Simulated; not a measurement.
Run report: BF₂, frequency calculation

- system: BF₂, multiplicity 2
- method: MP2/6-31G*, UHF

The geometry was optimised with MP2/6-31G*. Figures and captions count atoms from 1; the log counts them from 0 in places.

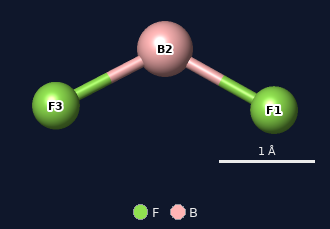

**Figure 1.** The structure (ball-and-stick view, seen at a tilt; atoms are numbered from 1 in the order of the input). Bond lengths as drawn: B–F 1.32 Å.

The input
```yaml
basis:
  gaussian:
    orbitals: "6-31G*"
crystal:
  periodic: [false, false, false]
  atoms:
    - {symbol: F, position_ang: [0.518907, -1.056238, 0.161796]}
    - {symbol: B, position_ang: [0.282549, 0.243815, 0.183635]}
    - {symbol: F, position_ang: [-0.812256, 0.747523, -0.358731]}
correlation:
  method: mp2
magnetization:
  spin_polarized: true
  initial_magnetization: 1
phonons:
  temperatures:
    t_min: 298.15
    t_max: 298.15
    t_step: 1
```

Hardware: 1 thread of Arm Neoverse V2, 24 GiB of memory available, shared host.

Run as:
```bash
dft run molecule.yaml --threads 1 --pin off --max-ram 3480MiB --events-out events.jsonl --progress --plain --runs-dir runs
```

Log
```
Functional definition: HF
  name "HF"
  exchange = exact_x
  correlation = 0
these checks for a lower state are left out or cut short: cluster_reference
432 factors; integrals over basis functions are off by at most 1.9e-4 eV
mean field evaluation 1: about -6082.6963 eV, gradient 2.1e1 eV
mean field evaluation 2: about -6082.7256 eV, gradient 2.1e1 eV
mean field evaluation 4: about -6084.7579 eV, gradient 2.3e0 eV
mean field evaluation 8: about -6084.8370 eV, gradient 1.0e-1 eV
mean field -6084.83712259 eV, -223.6136398045 hartree, gradient 2.4e-6 eV, S^2 0.752086; 0 other end points of the search recorded, 0 dependent functions left out
3 core orbitals not correlated: weight in the atoms' cores, before any rotation towards them, 1.000 or more for the frozen orbitals, at most 0.000 for the correlated occupied ones
reference -6084.83712259 eV, -223.6136398045 hartree; 9, 8 occupied and 33, 34 virtual orbitals, 432 factors
second order -10.84527323 eV of doubles, -0.00000000 eV of singles
the calculation of the forces begins
mean field evaluation 16: about -6084.7830 eV, gradient 2.8e-1 eV
these checks for a lower state are left out or cut short: starts, cluster_reference, orbital_swaps, neighbouring_geometries, increment
432 factors; integrals over basis functions are off by at most 1.9e-4 eV
mean field -6084.83635796 eV, -223.6136117048 hartree, gradient 2.6e-6 eV, S^2 0.752087; 0 other end points of the search recorded, 0 dependent functions left out
3 core orbitals not correlated: weight in the atoms' cores, before any rotation towards them, 1.000 or more for the frozen orbitals, at most 0.000 for the correlated occupied ones
reference -6084.83635796 eV, -223.6136117048 hartree; 9, 8 occupied and 33, 34 virtual orbitals, 432 factors
second order -10.84602132 eV of doubles, -0.00000000 eV of singles
the calculation of the forces begins
these checks for a lower state are left out or cut short: starts, cluster_reference, orbital_swaps, neighbouring_geometries, increment
432 factors; integrals over basis functions are off by at most 1.9e-4 eV
mean field evaluation 32: about -6084.8378 eV, gradient 2.3e-6 eV
mean field -6084.83784802 eV, -223.6136664634 hartree, gradient 2.3e-6 eV, S^2 0.752085; 0 other end points of the search recorded, 0 dependent functions left out
3 core orbitals not correlated: weight in the atoms' cores, before any rotation towards them, 1.000 or more for the frozen orbitals, at most 0.000 for the correlated occupied ones
reference -6084.83784802 eV, -223.6136664634 hartree; 9, 8 occupied and 33, 34 virtual orbitals, 432 factors
second order -10.84453047 eV of doubles, -0.00000000 eV of singles
the calculation of the forces begins
these checks for a lower state are left out or cut short: starts, cluster_reference, orbital_swaps, neighbouring_geometries, increment
432 factors; integrals over basis functions are off by at most 1.9e-4 eV
mean field -6084.83520465 eV, -223.6135693213 hartree, gradient 2.2e-6 eV, S^2 0.752088; 0 other end points of the search recorded, 0 dependent functions left out
3 core orbitals not correlated: weight in the atoms' cores, before any rotation towards them, 1.000 or more for the frozen orbitals, at most 0.000 for the correlated occupied ones
reference -6084.83520465 eV, -223.6135693213 hartree; 9, 8 occupied and 33, 34 virtual orbitals, 432 factors
second order -10.84712283 eV of doubles, -0.00000000 eV of singles
the calculation of the forces begins
these checks for a lower state are left out or cut short: starts, cluster_reference, orbital_swaps, neighbouring_geometries, increment
432 factors; integrals over basis functions are off by at most 1.9e-4 eV
mean field -6084.83890519 eV, -223.6137053137 hartree, gradient 2.2e-6 eV, S^2 0.752084; 0 other end points of the search recorded, 0 dependent functions left out
3 core orbitals not correlated: weight in the atoms' cores, before any rotation towards them, 1.000 or more for the frozen orbitals, at most 0.000 for the correlated occupied ones
reference -6084.83890519 eV, -223.6137053137 hartree; 9, 8 occupied and 33, 34 virtual orbitals, 432 factors
second order -10.84342138 eV of doubles, -0.00000000 eV of singles
the calculation of the forces begins
these checks for a lower state are left out or cut short: starts, cluster_reference, orbital_swaps, neighbouring_geometries, increment
432 factors; integrals over basis functions are off by at most 1.9e-4 eV
mean field -6084.83584158 eV, -223.6135927282 hartree, gradient 2.3e-6 eV, S^2 0.752087; 0 other end points of the search recorded, 0 dependent functions left out
3 core orbitals not correlated: weight in the atoms' cores, before any rotation towards them, 1.000 or more for the frozen orbitals, at most 0.000 for the correlated occupied ones
reference -6084.83584158 eV, -223.6135927282 hartree; 9, 8 occupied and 33, 34 virtual orbitals, 432 factors
second order -10.84645648 eV of doubles, -0.00000000 eV of singles
the calculation of the forces begins
these checks for a lower state are left out or cut short: starts, cluster_reference, orbital_swaps, neighbouring_geometries, increment
432 factors; integrals over basis functions are off by at most 1.9e-4 eV
mean field evaluation 64: about -6084.8381 eV, gradient 1.3e-1 eV
mean field -6084.83820755 eV, -223.6136796759 hartree, gradient 2.3e-6 eV, S^2 0.752085; 0 other end points of the search recorded, 0 dependent functions left out
3 core orbitals not correlated: weight in the atoms' cores, before any rotation towards them, 1.000 or more for the frozen orbitals, at most 0.000 for the correlated occupied ones
reference -6084.83820755 eV, -223.6136796759 hartree; 9, 8 occupied and 33, 34 virtual orbitals, 432 factors
second order -10.84409007 eV of doubles, -0.00000000 eV of singles
the calculation of the forces begins
Total energy: -6095.68239582 eV, -224.0121962444 hartree
Atom 0 at     0.518907    -1.056238     0.161796 Å, force     0.000148    -0.000168     0.000062 eV/Å
Atom 1 at     0.282549     0.243815     0.183635 Å, force    -0.000029    -0.000027    -0.000019 eV/Å
Atom 2 at    -0.812256     0.747523    -0.358731 Å, force    -0.000119     0.000195    -0.000043 eV/Å
Dipole moment:     0.055031     0.051050     0.036169 e Å
Vibrations: 523.94 1178.88 1455.22 cm⁻¹, zero-point energy 0.195774 eV
Checks for a lower state left out: cluster_reference
```

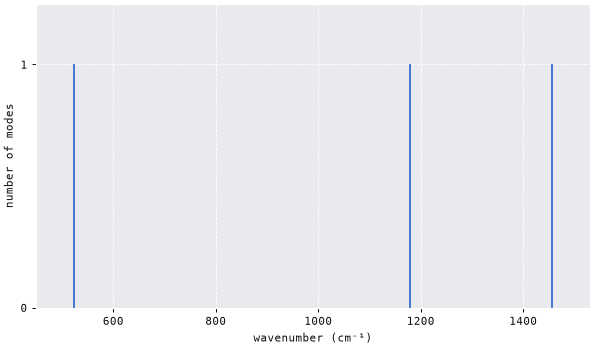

**Figure 2.** Harmonic vibrational wavenumbers from the force constants; neighbouring modes closer than 4 cm⁻¹ are counted in one stick. 3 modes from 524 to 1455 cm⁻¹, none imaginary.

Key numbers

```csv
quantity,value
outcome,converged
total energy,−224.012196 hartree
SCF energy,−223.613640 hartree
MP2 energy,−224.012196 hartree
correlation energy,−0.398556 hartree
basis functions,45
largest force,0.000 eV/Å
⟨S²⟩,0.752
SCF solution under orbital rotations,stable
zero-point energy,0.007195 hartree
"wavenumbers, lowest and highest",524 and 1455 cm⁻¹
wall time,2.7 s
peak memory,0.09 GiB
```
